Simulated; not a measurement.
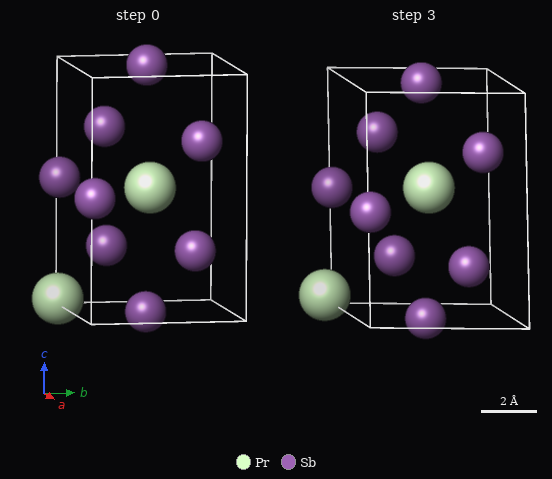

The structure of solid PrSb$_{3}$ (a generated structure, set up in P1) (coarse preliminary run) before (left) and after (right) a relaxation, at one scale.

The picture is a spheres-only view of the cell of the calculation, reduced to other axes, seen slightly off an axis. Lengths and directions refer to the drawn axes.

Method: DFT PBE, scalar-relativistic, plane waves, PAW; 4f electrons in the core of a trivalent norm-conserving potential. Settings: plane-wave cutoff 660 eV; k-point mesh 4 × 4 × 4; occupations gaussian; smearing width 0.2 eV; no spin polarisation; cell and atoms relaxed; force threshold 0.025 eV/Å; at most 60 steps.

Describe what moved and what it gained.

Answer. The run was cut off at its time limit before the relaxation converged, so the last structure is only a point on the way. The largest move relative to the cell is that of a Sb atom, 0.48 Å along [1 3 −1]. Largest moves by element: Sb 0.48 Å, Pr 0.40 Å. Cell: a 5.605 → 5.710 Å (+1.9 %), b 5.679 → 5.836 Å (+2.8 %), c 9.099 → 8.670 Å (−4.7 %), α 87.5° → 90.4°, β 88.8° → 91.1°, γ 70.4° → 68.6°. Volume −1.3 %. Among the contacts that change: Pr–Sb 4.387 → 3.673 Å, Pr–Sb 4.589 → 3.929 Å, Pr–Sb 4.536 → 3.921 Å, Sb–Sb 3.461 → 2.869 Å. Bond angles that change, for instance: Pr–Sb–Pr 173.8° → 150.8°, Sb–Pr–Sb 93.9° → 116.7°, Sb–Pr–Sb 172.1° → 151.5°. The space group stays P1 (No. 1). Over 3 geometry steps the energy falls by 1.022 eV per cell of the calculation. The largest force component goes from 0.8 to 0.46 eV/Å. Pressure: 0.76 GPa at the start and −0.35 GPa at the end. The run took 9.4 min on 1 thread of Intel(R) Xeon(R) Processor @ 2.70GHz, on a shared host, peak memory 1.2 GiB.
